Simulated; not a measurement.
CH6OSn: several calculations on one system

Part 1: Relaxation

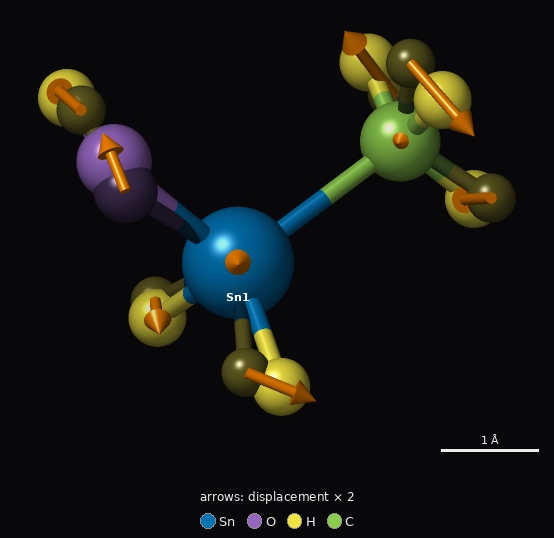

This is a relaxation of CH6OSn. The starting structure is drawn faded, the final one solid; orange arrows show the displacements, 2 times their true length. The two geometries are superimposed by the best rigid fit.

A ball-and-stick model, seen at a tilt.

The run was meant to prepare an end point of a later path (reaction) calculation, from a guessed geometry; whether the relaxed structure still is that end point isn't judged here.

Computed with RKS B3LYP-D4/def2-SVP. Settings: no spin polarisation; force threshold 0.03 eV/Å; at most 50 steps.

**Which element moves most?**

Hydrogen: up to 0.57 Å, against 0.34 Å for oxygen.

**Describe the change and its energy.**

The largest move after the best rigid fit is that of an H atom, 0.57 Å. Largest moves by element: H 0.57 Å, O 0.34 Å, Sn 0.18 Å, C 0.08 Å. Some distances before and after: O–Sn 1.971 → 2.007 Å, H–Sn 1.723 → 1.729 Å, C–Sn 2.169 → 2.165 Å. Among the angles between lasting bonds that change: O–Sn–H 75.2° → 102.2°, H–Sn–C 119.8° → 112.5°, H–Sn–H 118.5° → 112.0°. Among other motions, groups turn about C–Sn by about 30°. Over 18 accepted moves (22 points after the start) the energy falls by 46.3 kJ/mol. The largest force component goes from 1.6 to 0.0029 eV/Å. The line search rejected the trial steps at points 7, 9, 16, 18 of the run, counted from 0. The forces were under the threshold at step 6 (counted from 0), but the run went on from there.

Part 2: Relaxation

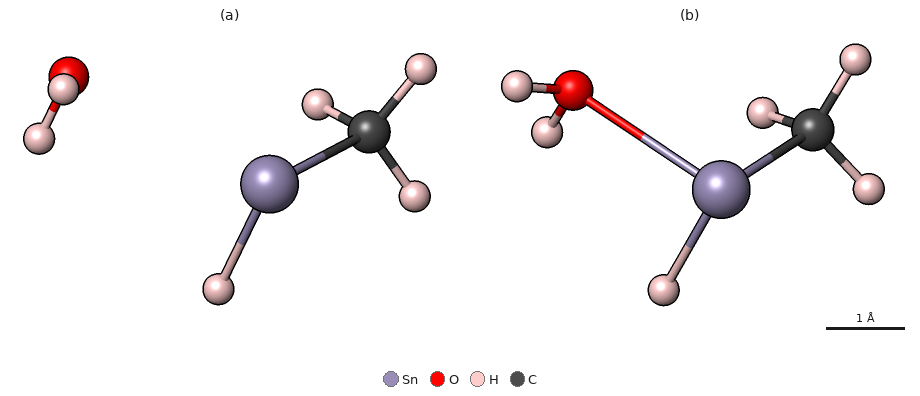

The structure of CH6OSn before (left) and after (right) a relaxation, at one scale.

Style: ball-and-stick. Shown from a free direction.

The run was meant to prepare an end point of a later path (reaction) calculation, from a guessed geometry; whether the relaxed structure still is that end point isn't judged here.

Computed with an electronic-structure code, RKS B3LYP-D4/def2-SVP.

The input:
```yaml
crystal:
  periodic: [false, false, false]
  atoms:
    - { symbol: Sn, position_ang: [0.084145, -0.104333, -1.060601] }
    - { symbol: O, position_ang: [1.441003, 0.21708, 1.754715] }
    - { symbol: H, position_ang: [0.859953, -0.410873, 2.213354] }
    - { symbol: H, position_ang: [1.988579, -0.36191, 1.172807] }
    - { symbol: C, position_ang: [-1.127426, 1.748791, -0.915061] }
    - { symbol: H, position_ang: [-2.174661, 1.555598, -1.198861] }
    - { symbol: H, position_ang: [-1.119123, 2.062523, 0.142339] }
    - { symbol: H, position_ang: [-0.719275, 2.557531, -1.538013] }
    - { symbol: H, position_ang: [-1.098495, -1.040307, -0.074979] }
basis:
  gaussian: { orbitals: def2-SVP }
hamiltonian:
  xc: b3lyp
  dispersion: d4
relax:
  f_tol: 0.03
  max_steps: 50
```

Command:
```bash
dft run input.yaml --threads 2 --pin off --max-ram 3072MiB --backend cpu --events-out ev --progress --plain --runs-dir out
```

### Summarise the run.

Over 13 accepted moves (14 points after the start) the energy falls by 31.3 kJ/mol. Largest force component: 0.93 eV/Å at the start, 0.028 eV/Å at the end. The line search rejected the trial step at point 13 of the run, counted from 0. The largest moves after the best rigid fit, 0.64 Å, are those of O2 and H3. Largest moves by element: H 0.64 Å, O 0.64 Å, C 0.21 Å, Sn 0.14 Å. Among the contacts that change: Sn1–O2 3.142 → 2.482 Å, O2–H4 0.987 → 0.968 Å, Sn1–C5 2.219 → 2.234 Å, Sn1–H9 1.802 → 1.812 Å. New bonds form, among them: Sn1–O2 (3.14 → 2.48 Å). Bond angles that change, for instance: Sn1–C5–H7 107.2° → 111.0°. The run took 21 s on 2 threads of Intel(R) Xeon(R) 6975P-C (Granite Rapids), with other jobs on the host, peak memory 0.19 GiB.

Limits of the set-up: the start holds two separate molecules, 2.9 Å apart at their closest, whose relative position is a soft coordinate.

Part 3: Path

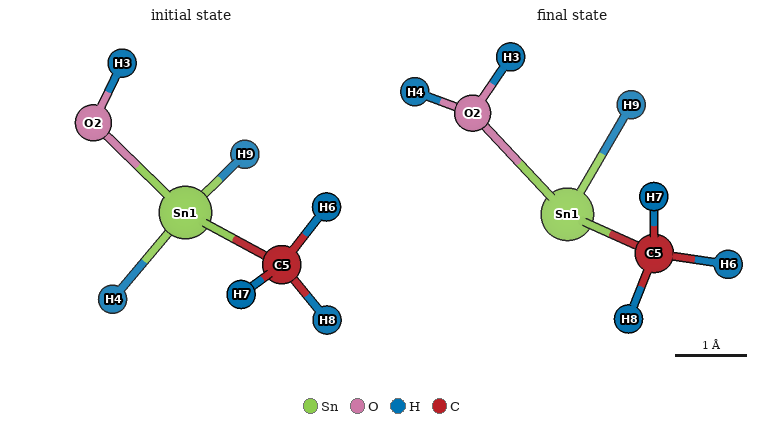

The two relaxed end points of a path for CH₆OSn. A ball-and-stick model, seen from a free direction.

These are results of RKS B3LYP-D4/def2-SVP, not measurements.

Set-up: 5 movable images; climbing image; force threshold 0.03 eV/Å; iteration limit 60.

Start:
```xyz
9

Sn    0.3563    0.0329   -0.0305
O     0.5140   -0.0197    1.9693
H    -0.3064   -0.2990    2.3975
H     1.9924    0.2071   -0.5197
C    -0.8678    1.7218   -0.6112
H    -1.9032    1.5773   -0.2699
H    -0.4618    2.6383   -0.1597
H    -0.8630    1.8257   -1.7066
H    -0.3259   -1.4603   -0.5735
```

End:
```xyz
9

Sn    0.1113   -0.2088   -1.0318
O     1.2452    0.2694    1.1233
H     0.6085   -0.0102    1.7977
H     2.0221   -0.2927    1.2556
C    -1.0579    1.6686   -0.7163
H    -2.0721    1.5367   -1.1315
H    -1.1603    1.8936    0.3579
H    -0.5816    2.5249   -1.2184
H    -0.9805   -1.1574    0.0591
```

Predict the minimum-energy path and its barrier.

Answer. The energy climbs by 1.95 eV to image 4 and then falls by 1.89 eV, so the end point sits at +0.06 eV. A hydrogen atom shifts from one atom to another. Breaking: Sn1–H4 (1.72 → 1.77 at the top → 2.98 Å). Forming: O2–H4 (2.90 → 1.55 at the top → 0.97 Å). The band is converged. At the top, the vibrational analysis gives one imaginary mode (1229i cm⁻¹), as a transition state must have.

Energies of the converged images:

| image | path (Å) | E (eV) |
| --- | --- | --- |
| 0 | 0.00 | 0.000 |
| 1 | 1.22 | 0.010 |
| 2 | 2.44 | 0.007 |
| 3 | 3.66 | 0.029 |
| 4 | 4.89 | 1.952 |
| 5 | 5.85 | 0.141 |
| 6 | 6.81 | 0.061 |

The geometry at the top of the path:

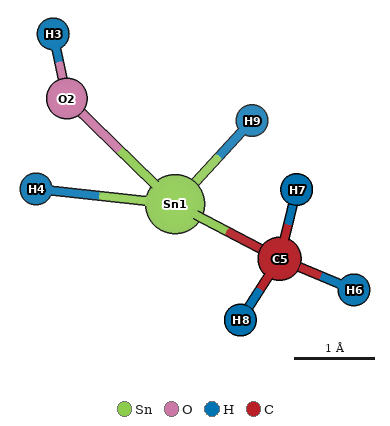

The run took 2.7 min on 2 threads of Intel(R) Xeon(R) 6975P-C (Granite Rapids) (shared host), peak memory 0.19 GiB.
